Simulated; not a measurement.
## Run report: SiN₂H₇Cl, molecular dynamics (part 1 of 4)

The run: molecular dynamics of SiN₂H₇Cl. Method and program: RKS CAM-B3LYP/6-31G*.

It belongs to a series of runs on one base structure; here: dynamics from the highest image of the converged band. Figures and captions count atoms from 1; the log counts them from 0 in places.

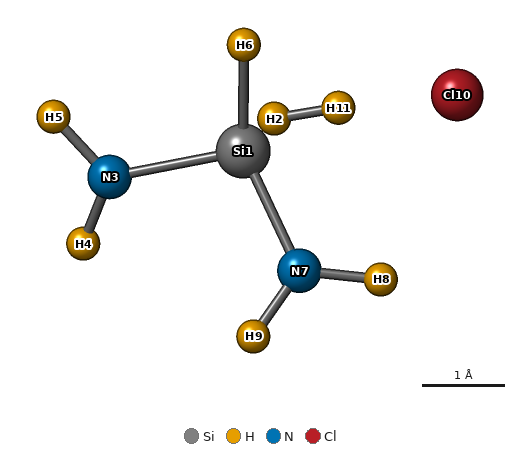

The structure as given in the input (ball-and-stick view, seen at a tilt; atoms are numbered from 1 in the order of the input).

The input:
```yaml
crystal:
  periodic: [false, false, false]
  atoms:
    - { symbol: Si, position_ang: [-0.141235, -0.02872, -0.222849] }
    - { symbol: H, position_ang: [0.107746, 0.08627, 1.520322] }
    - { symbol: "N", position_ang: [1.531036, -0.109852, -0.547524] }
    - { symbol: H, position_ang: [2.107426, -0.917678, -0.354613] }
    - { symbol: H, position_ang: [2.078202, 0.730237, -0.675563] }
    - { symbol: H, position_ang: [-0.53997, 1.327424, -0.587644] }
    - { symbol: "N", position_ang: [-0.780209, -1.526004, -0.630874] }
    - { symbol: H, position_ang: [-1.726299, -1.784578, -0.389608] }
    - { symbol: H, position_ang: [-0.259538, -2.191651, -1.184666] }
    - { symbol: Cl, position_ang: [-2.514853, 0.167488, 1.111579] }
    - { symbol: H, position_ang: [-0.733107, 0.117566, 1.580441] }
basis:
  gaussian: { orbitals: "6-31G*" }
hamiltonian:
  xc: cam_b3lyp
md:
  timestep: 0.5
  n_steps: 200
  ensemble: nve
  temperature: 100.0
  initial_velocities: maxwell_boltzmann
  seed: 6884
```

Run on 2 threads of Arm Neoverse V1, 24 GiB of memory available, shared host.

Launched with:
```bash
dft run input.yaml --threads 2 --pin off --max-ram 3072MiB --backend cpu --events-out ev --progress --plain --runs-dir out
```

The program's output:
```
Engine: dft, aarch64-unknown-linux-gnu
Functional definition: CAM-B3LYP
  parameter alpha = 0.19
  parameter beta = 0.46
  parameter omega = 0.33/bohr
  parameter ac = 0.81
  exchange = (1 - alpha - beta)*b88_x + beta*b88_x_sr(omega) + alpha*exact_x + beta*exact_x_lr(omega)
  correlation = (1 - ac)*vwn5_c + ac*lyp_c
922 factors; integrals over basis functions are off by at most 6.4e-4 eV
327 factors; integrals over basis functions are off by at most 9.2e-7 eV
mean field evaluation 1: about -23484.2878 eV, gradient 6.4e1 eV
mean field evaluation 2: about -23482.3140 eV, gradient 7.0e1 eV
mean field evaluation 4: about -23492.2428 eV, gradient 1.7e0 eV
mean field evaluation 8: about -23492.2660 eV, gradient 7.1e-2 eV
mean field evaluation 16: about -23492.2660 eV, gradient 4.9e-5 eV
mean field -23492.26600736 eV, -863.3248521406 hartree, gradient 4.9e-5 eV, S^2 0.000000; 0 other end points of the search recorded, 0 dependent functions left out
the calculation of the forces begins
reference -23492.26612831 eV, -863.3248565855 hartree; 26, 26 occupied and 56, 56 virtual orbitals, 922 factors
md step     0: t =     0.00 fs  T =   100.0 K  F+E_penalty+E_count = -23492.26600736 eV  E_kin = 0.116334 eV  conserved = -23492.14967336 eV  (26 SCF iters)
these checks for a lower state are left out or cut short: starts, cluster_reference, orbital_swaps, neighbouring_geometries, increment
922 factors; integrals over basis functions are off by at most 6.4e-4 eV
327 factors; integrals over basis functions are off by at most 9.2e-7 eV
mean field -23492.26123382 eV, -863.3246767163 hartree, gradient 6.3e-6 eV, S^2 0.000000; 0 other end points of the search recorded, 0 dependent functions left out
the calculation of the forces begins
reference -23492.26135474 eV, -863.3246811601 hartree; 26, 26 occupied and 56, 56 virtual orbitals, 922 factors
md step     1: t =     0.50 fs  T =    96.0 K  F+E_penalty+E_count = -23492.26123382 eV  E_kin = 0.111681 eV  conserved = -23492.14955253 eV  (31 SCF iters)
[... from here on the SCF iterations and repeated set-up lines of each step are left out, up to the last step ...]
md step     2: t =     1.00 fs  T =    85.7 K  F+E_penalty+E_count = -23492.24887877 eV  E_kin = 0.099657 eV  conserved = -23492.14922168 eV  (31 SCF iters)
md step     3: t =     1.50 fs  T =    73.3 K  F+E_penalty+E_count = -23492.23411591 eV  E_kin = 0.085286 eV  conserved = -23492.14882967 eV  (25 SCF iters)
md step     4: t =     2.00 fs  T =    64.0 K  F+E_penalty+E_count = -23492.22304072 eV  E_kin = 0.074479 eV  conserved = -23492.14856221 eV  (24 SCF iters)
md step     5: t =     2.50 fs  T =    61.3 K  F+E_penalty+E_count = -23492.21980986 eV  E_kin = 0.071265 eV  conserved = -23492.14854460 eV  (24 SCF iters)
md step     6: t =     3.00 fs  T =    65.3 K  F+E_penalty+E_count = -23492.22471567 eV  E_kin = 0.075943 eV  conserved = -23492.14877261 eV  (24 SCF iters)
md step     7: t =     3.50 fs  T =    73.2 K  F+E_penalty+E_count = -23492.23423351 eV  E_kin = 0.085110 eV  conserved = -23492.14912323 eV  (25 SCF iters)
md step     8: t =     4.00 fs  T =    80.3 K  F+E_penalty+E_count = -23492.24289247 eV  E_kin = 0.093460 eV  conserved = -23492.14943236 eV  (30 SCF iters)
md step     9: t =     4.50 fs  T =    82.7 K  F+E_penalty+E_count = -23492.24582445 eV  E_kin = 0.096251 eV  conserved = -23492.14957337 eV  (30 SCF iters)
md step    10: t =     5.00 fs  T =    78.5 K  F+E_penalty+E_count = -23492.24077888 eV  E_kin = 0.091283 eV  conserved = -23492.14949550 eV  (31 SCF iters)
md step    11: t =     5.50 fs  T =    68.5 K  F+E_penalty+E_count = -23492.22895159 eV  E_kin = 0.079722 eV  conserved = -23492.14923003 eV  (31 SCF iters)
md step    12: t =     6.00 fs  T =    56.4 K  F+E_penalty+E_count = -23492.21448742 eV  E_kin = 0.065605 eV  conserved = -23492.14888204 eV  (25 SCF iters)
md step    13: t =     6.50 fs  T =    46.6 K  F+E_penalty+E_count = -23492.20280596 eV  E_kin = 0.054204 eV  conserved = -23492.14860165 eV  (25 SCF iters)
md step    14: t =     7.00 fs  T =    42.7 K  F+E_penalty+E_count = -23492.19824984 eV  E_kin = 0.049727 eV  conserved = -23492.14852325 eV  (25 SCF iters)
md step    15: t =     7.50 fs  T =    45.8 K  F+E_penalty+E_count = -23492.20201728 eV  E_kin = 0.053324 eV  conserved = -23492.14869345 eV  (24 SCF iters)
md step    16: t =     8.00 fs  T =    53.7 K  F+E_penalty+E_count = -23492.21146879 eV  E_kin = 0.062432 eV  conserved = -23492.14903689 eV  (25 SCF iters)
md step    17: t =     8.50 fs  T =    61.8 K  F+E_penalty+E_count = -23492.22130004 eV  E_kin = 0.071909 eV  conserved = -23492.14939093 eV  (25 SCF iters)
md step    18: t =     9.00 fs  T =    65.7 K  F+E_penalty+E_count = -23492.22604577 eV  E_kin = 0.076457 eV  conserved = -23492.14958858 eV  (31 SCF iters)
md step    19: t =     9.50 fs  T =    62.9 K  F+E_penalty+E_count = -23492.22266992 eV  E_kin = 0.073134 eV  conserved = -23492.14953548 eV  (27 SCF iters)
md step    20: t =    10.00 fs  T =    54.0 K  F+E_penalty+E_count = -23492.21202658 eV  E_kin = 0.062773 eV  conserved = -23492.14925324 eV  (30 SCF iters)
md step    21: t =    10.50 fs  T =    42.7 K  F+E_penalty+E_count = -23492.19850816 eV  E_kin = 0.049633 eV  conserved = -23492.14887555 eV  (25 SCF iters)
md step    22: t =    11.00 fs  T =    33.9 K  F+E_penalty+E_count = -23492.18796795 eV  E_kin = 0.039380 eV  conserved = -23492.14858790 eV  (25 SCF iters)
md step    23: t =    11.50 fs  T =    31.2 K  F+E_penalty+E_count = -23492.18486123 eV  E_kin = 0.036331 eV  conserved = -23492.14853041 eV  (25 SCF iters)
md step    24: t =    12.00 fs  T =    35.6 K  F+E_penalty+E_count = -23492.19009420 eV  E_kin = 0.041374 eV  conserved = -23492.14871970 eV  (25 SCF iters)
md step    25: t =    12.50 fs  T =    44.4 K  F+E_penalty+E_count = -23492.20074607 eV  E_kin = 0.051696 eV  conserved = -23492.14905013 eV  (25 SCF iters)
md step    26: t =    13.00 fs  T =    53.6 K  F+E_penalty+E_count = -23492.21166333 eV  E_kin = 0.062297 eV  conserved = -23492.14936640 eV  (26 SCF iters)
md step    27: t =    13.50 fs  T =    58.7 K  F+E_penalty+E_count = -23492.21786556 eV  E_kin = 0.068324 eV  conserved = -23492.14954137 eV  (30 SCF iters)
md step    28: t =    14.00 fs  T =    57.6 K  F+E_penalty+E_count = -23492.21656616 eV  E_kin = 0.067051 eV  conserved = -23492.14951542 eV  (31 SCF iters)
md step    29: t =    14.50 fs  T =    50.6 K  F+E_penalty+E_count = -23492.20815654 eV  E_kin = 0.058856 eV  conserved = -23492.14930050 eV  (25 SCF iters)
md step    30: t =    15.00 fs  T =    40.4 K  F+E_penalty+E_count = -23492.19601924 eV  E_kin = 0.047043 eV  conserved = -23492.14897611 eV  (25 SCF iters)
md step    31: t =    15.50 fs  T =    31.4 K  F+E_penalty+E_count = -23492.18524055 eV  E_kin = 0.036566 eV  conserved = -23492.14867466 eV  (25 SCF iters)
md step    32: t =    16.00 fs  T =    27.5 K  F+E_penalty+E_count = -23492.18051398 eV  E_kin = 0.031978 eV  conserved = -23492.14853630 eV  (24 SCF iters)
md step    33: t =    16.50 fs  T =    30.4 K  F+E_penalty+E_count = -23492.18397224 eV  E_kin = 0.035334 eV  conserved = -23492.14863829 eV  (24 SCF iters)
md step    34: t =    17.00 fs  T =    38.8 K  F+E_penalty+E_count = -23492.19402340 eV  E_kin = 0.045081 eV  conserved = -23492.14894283 eV  (25 SCF iters)
md step    35: t =    17.50 fs  T =    48.7 K  F+E_penalty+E_count = -23492.20595805 eV  E_kin = 0.056651 eV  conserved = -23492.14930689 eV  (25 SCF iters)
md step    36: t =    18.00 fs  T =    55.5 K  F+E_penalty+E_count = -23492.21415212 eV  E_kin = 0.064596 eV  conserved = -23492.14955583 eV  (30 SCF iters)
md step    37: t =    18.50 fs  T =    56.0 K  F+E_penalty+E_count = -23492.21476735 eV  E_kin = 0.065198 eV  conserved = -23492.14956926 eV  (31 SCF iters)
md step    38: t =    19.00 fs  T =    50.1 K  F+E_penalty+E_count = -23492.20760930 eV  E_kin = 0.058269 eV  conserved = -23492.14934033 eV  (31 SCF iters)
md step    39: t =    19.50 fs  T =    40.6 K  F+E_penalty+E_count = -23492.19622369 eV  E_kin = 0.047241 eV  conserved = -23492.14898264 eV  (25 SCF iters)
md step    40: t =    20.00 fs  T =    32.2 K  F+E_penalty+E_count = -23492.18613512 eV  E_kin = 0.037458 eV  conserved = -23492.14867672 eV  (27 SCF iters)
md step    41: t =    20.50 fs  T =    28.8 K  F+E_penalty+E_count = -23492.18207281 eV  E_kin = 0.033500 eV  conserved = -23492.14857276 eV  (25 SCF iters)
md step    42: t =    21.00 fs  T =    31.8 K  F+E_penalty+E_count = -23492.18566641 eV  E_kin = 0.036960 eV  conserved = -23492.14870678 eV  (25 SCF iters)
md step    43: t =    21.50 fs  T =    39.4 K  F+E_penalty+E_count = -23492.19486363 eV  E_kin = 0.045870 eV  conserved = -23492.14899320 eV  (25 SCF iters)
md step    44: t =    22.00 fs  T =    48.1 K  F+E_penalty+E_count = -23492.20520673 eV  E_kin = 0.055916 eV  conserved = -23492.14929055 eV  (26 SCF iters)
md step    45: t =    22.50 fs  T =    53.8 K  F+E_penalty+E_count = -23492.21201380 eV  E_kin = 0.062537 eV  conserved = -23492.14947721 eV  (31 SCF iters)
md step    46: t =    23.00 fs  T =    54.0 K  F+E_penalty+E_count = -23492.21230662 eV  E_kin = 0.062816 eV  conserved = -23492.14949050 eV  (31 SCF iters)
md step    47: t =    23.50 fs  T =    48.6 K  F+E_penalty+E_count = -23492.20584839 eV  E_kin = 0.056520 eV  conserved = -23492.14932842 eV  (31 SCF iters)
md step    48: t =    24.00 fs  T =    39.7 K  F+E_penalty+E_count = -23492.19518630 eV  E_kin = 0.046140 eV  conserved = -23492.14904643 eV  (25 SCF iters)
md step    49: t =    24.50 fs  T =    30.9 K  F+E_penalty+E_count = -23492.18474917 eV  E_kin = 0.035998 eV  conserved = -23492.14875109 eV  (25 SCF iters)
md step    50: t =    25.00 fs  T =    26.3 K  F+E_penalty+E_count = -23492.17913984 eV  E_kin = 0.030567 eV  conserved = -23492.14857317 eV  (25 SCF iters)
md step    51: t =    25.50 fs  T =    27.9 K  F+E_penalty+E_count = -23492.18109775 eV  E_kin = 0.032489 eV  conserved = -23492.14860874 eV  (25 SCF iters)
md step    52: t =    26.00 fs  T =    35.4 K  F+E_penalty+E_count = -23492.19004746 eV  E_kin = 0.041190 eV  conserved = -23492.14885728 eV  (24 SCF iters)
md step    53: t =    26.50 fs  T =    45.5 K  F+E_penalty+E_count = -23492.20214047 eV  E_kin = 0.052933 eV  conserved = -23492.14920777 eV  (25 SCF iters)
md step    54: t =    27.00 fs  T =    53.7 K  F+E_penalty+E_count = -23492.21197509 eV  E_kin = 0.062483 eV  conserved = -23492.14949212 eV  (31 SCF iters)
md step    55: t =    27.50 fs  T =    56.4 K  F+E_penalty+E_count = -23492.21519006 eV  E_kin = 0.065620 eV  conserved = -23492.14957033 eV  (31 SCF iters)
md step    56: t =    28.00 fs  T =    52.6 K  F+E_penalty+E_count = -23492.21061042 eV  E_kin = 0.061206 eV  conserved = -23492.14940395 eV  (31 SCF iters)
md step    57: t =    28.50 fs  T =    44.5 K  F+E_penalty+E_count = -23492.20082917 eV  E_kin = 0.051751 eV  conserved = -23492.14907789 eV  (25 SCF iters)
md step    58: t =    29.00 fs  T =    36.2 K  F+E_penalty+E_count = -23492.19089152 eV  E_kin = 0.042133 eV  conserved = -23492.14875867 eV  (24 SCF iters)
md step    59: t =    29.50 fs  T =    31.9 K  F+E_penalty+E_count = -23492.18574180 eV  E_kin = 0.037140 eV  conserved = -23492.14860220 eV  (25 SCF iters)
md step    60: t =    30.00 fs  T =    33.7 K  F+E_penalty+E_count = -23492.18783257 eV  E_kin = 0.039166 eV  conserved = -23492.14866702 eV  (25 SCF iters)
md step    61: t =    30.50 fs  T =    40.7 K  F+E_penalty+E_count = -23492.19619542 eV  E_kin = 0.047300 eV  conserved = -23492.14889591 eV  (27 SCF iters)
md step    62: t =    31.00 fs  T =    49.9 K  F+E_penalty+E_count = -23492.20727298 eV  E_kin = 0.058103 eV  conserved = -23492.14917002 eV  (25 SCF iters)
md step    63: t =    31.50 fs  T =    57.9 K  F+E_penalty+E_count = -23492.21673578 eV  E_kin = 0.067356 eV  conserved = -23492.14937983 eV  (31 SCF iters)
md step    64: t =    32.00 fs  T =    61.7 K  F+E_penalty+E_count = -23492.22122526 eV  E_kin = 0.071766 eV  conserved = -23492.14945961 eV  (31 SCF iters)
md step    65: t =    32.50 fs  T =    60.2 K  F+E_penalty+E_count = -23492.21944154 eV  E_kin = 0.070053 eV  conserved = -23492.14938895 eV  (30 SCF iters)
md step    66: t =    33.00 fs  T =    54.4 K  F+E_penalty+E_count = -23492.21249174 eV  E_kin = 0.063303 eV  conserved = -23492.14918921 eV  (31 SCF iters)
md step    67: t =    33.50 fs  T =    46.9 K  F+E_penalty+E_count = -23492.20352374 eV  E_kin = 0.054595 eV  conserved = -23492.14892845 eV  (25 SCF iters)
md step    68: t =    34.00 fs  T =    41.2 K  F+E_penalty+E_count = -23492.19660690 eV  E_kin = 0.047891 eV  conserved = -23492.14871625 eV  (26 SCF iters)
md step    69: t =    34.50 fs  T =    39.8 K  F+E_penalty+E_count = -23492.19501401 eV  E_kin = 0.046353 eV  conserved = -23492.14866137 eV  (24 SCF iters)
md step    70: t =    35.00 fs  T =    43.6 K  F+E_penalty+E_count = -23492.19956329 eV  E_kin = 0.050755 eV  conserved = -23492.14880798 eV  (24 SCF iters)
md step    71: t =    35.50 fs  T =    50.6 K  F+E_penalty+E_count = -23492.20797757 eV  E_kin = 0.058882 eV  conserved = -23492.14909552 eV  (25 SCF iters)
md step    72: t =    36.00 fs  T =    57.1 K  F+E_penalty+E_count = -23492.21584060 eV  E_kin = 0.066460 eV  conserved = -23492.14938090 eV  (25 SCF iters)
md step    73: t =    36.50 fs  T =    59.6 K  F+E_penalty+E_count = -23492.21879471 eV  E_kin = 0.069281 eV  conserved = -23492.14951415 eV  (31 SCF iters)
md step    74: t =    37.00 fs  T =    56.2 K  F+E_penalty+E_count = -23492.21482221 eV  E_kin = 0.065399 eV  conserved = -23492.14942339 eV  (31 SCF iters)
md step    75: t =    37.50 fs  T =    48.3 K  F+E_penalty+E_count = -23492.20533865 eV  E_kin = 0.056183 eV  conserved = -23492.14915591 eV  (25 SCF iters)
md step    76: t =    38.00 fs  T =    39.2 K  F+E_penalty+E_count = -23492.19446732 eV  E_kin = 0.045615 eV  conserved = -23492.14885225 eV  (25 SCF iters)
md step    77: t =    38.50 fs  T =    32.9 K  F+E_penalty+E_count = -23492.18689219 eV  E_kin = 0.038228 eV  conserved = -23492.14866459 eV  (25 SCF iters)
md step    78: t =    39.00 fs  T =    31.7 K  F+E_penalty+E_count = -23492.18553580 eV  E_kin = 0.036868 eV  conserved = -23492.14866829 eV  (25 SCF iters)
md step    79: t =    39.50 fs  T =    35.7 K  F+E_penalty+E_count = -23492.19037686 eV  E_kin = 0.041544 eV  conserved = -23492.14883293 eV  (25 SCF iters)
md step    80: t =    40.00 fs  T =    42.8 K  F+E_penalty+E_count = -23492.19886596 eV  E_kin = 0.049802 eV  conserved = -23492.14906399 eV  (25 SCF iters)
md step    81: t =    40.50 fs  T =    49.9 K  F+E_penalty+E_count = -23492.20735578 eV  E_kin = 0.058089 eV  conserved = -23492.14926657 eV  (25 SCF iters)
md step    82: t =    41.00 fs  T =    54.3 K  F+E_penalty+E_count = -23492.21260520 eV  E_kin = 0.063227 eV  conserved = -23492.14937782 eV  (27 SCF iters)
md step    83: t =    41.50 fs  T =    54.5 K  F+E_penalty+E_count = -23492.21281687 eV  E_kin = 0.063448 eV  conserved = -23492.14936899 eV  (32 SCF iters)
md step    84: t =    42.00 fs  T =    50.6 K  F+E_penalty+E_count = -23492.20814040 eV  E_kin = 0.058903 eV  conserved = -23492.14923747 eV  (25 SCF iters)
md step    85: t =    42.50 fs  T =    44.4 K  F+E_penalty+E_count = -23492.20068457 eV  E_kin = 0.051666 eV  conserved = -23492.14901894 eV  (25 SCF iters)
md step    86: t =    43.00 fs  T =    38.8 K  F+E_penalty+E_count = -23492.19390182 eV  E_kin = 0.045107 eV  conserved = -23492.14879531 eV  (25 SCF iters)
md step    87: t =    43.50 fs  T =    36.6 K  F+E_penalty+E_count = -23492.19127269 eV  E_kin = 0.042599 eV  conserved = -23492.14867390 eV  (26 SCF iters)
md step    88: t =    44.00 fs  T =    39.5 K  F+E_penalty+E_count = -23492.19465856 eV  E_kin = 0.045929 eV  conserved = -23492.14872927 eV  (25 SCF iters)
md step    89: t =    44.50 fs  T =    46.6 K  F+E_penalty+E_count = -23492.20319163 eV  E_kin = 0.054244 eV  conserved = -23492.14894778 eV  (26 SCF iters)
md step    90: t =    45.00 fs  T =    55.3 K  F+E_penalty+E_count = -23492.21351476 eV  E_kin = 0.064293 eV  conserved = -23492.14922168 eV  (26 SCF iters)
md step    91: t =    45.50 fs  T =    61.9 K  F+E_penalty+E_count = -23492.22143451 eV  E_kin = 0.072028 eV  conserved = -23492.14940666 eV  (25 SCF iters)
md step    92: t =    46.00 fs  T =    64.2 K  F+E_penalty+E_count = -23492.22411887 eV  E_kin = 0.074713 eV  conserved = -23492.14940556 eV  (32 SCF iters)
md step    93: t =    46.50 fs  T =    62.2 K  F+E_penalty+E_count = -23492.22157369 eV  E_kin = 0.072348 eV  conserved = -23492.14922549 eV  (32 SCF iters)
md step    94: t =    47.00 fs  T =    58.1 K  F+E_penalty+E_count = -23492.21653826 eV  E_kin = 0.067567 eV  conserved = -23492.14897162 eV  (26 SCF iters)
md step    95: t =    47.50 fs  T =    55.1 K  F+E_penalty+E_count = -23492.21289944 eV  E_kin = 0.064120 eV  conserved = -23492.14877907 eV  (26 SCF iters)
md step    96: t =    48.00 fs  T =    55.8 K  F+E_penalty+E_count = -23492.21363941 eV  E_kin = 0.064909 eV  conserved = -23492.14873049 eV  (26 SCF iters)
md step    97: t =    48.50 fs  T =    60.8 K  F+E_penalty+E_count = -23492.21954862 eV  E_kin = 0.070729 eV  conserved = -23492.14881963 eV  (26 SCF iters)
md step    98: t =    49.00 fs  T =    69.0 K  F+E_penalty+E_count = -23492.22926681 eV  E_kin = 0.080286 eV  conserved = -23492.14898055 eV  (26 SCF iters)
md step    99: t =    49.50 fs  T =    78.3 K  F+E_penalty+E_count = -23492.24025824 eV  E_kin = 0.091116 eV  conserved = -23492.14914232 eV  (25 SCF iters)
md step   100: t =    50.00 fs  T =    86.5 K  F+E_penalty+E_count = -23492.24992924 eV  E_kin = 0.100672 eV  conserved = -23492.14925698 eV  (25 SCF iters)
md step   101: t =    50.50 fs  T =    92.1 K  F+E_penalty+E_count = -23492.25642875 eV  E_kin = 0.107132 eV  conserved = -23492.14929688 eV  (31 SCF iters)
md step   102: t =    51.00 fs  T =    94.5 K  F+E_penalty+E_count = -23492.25913539 eV  E_kin = 0.109892 eV  conserved = -23492.14924324 eV  (27 SCF iters)
md step   103: t =    51.50 fs  T =    94.4 K  F+E_penalty+E_count = -23492.25893698 eV  E_kin = 0.109839 eV  conserved = -23492.14909820 eV  (32 SCF iters)
md step   104: t =    52.00 fs  T =    93.9 K  F+E_penalty+E_count = -23492.25814555 eV  E_kin = 0.109240 eV  conserved = -23492.14890581 eV  (25 SCF iters)
```
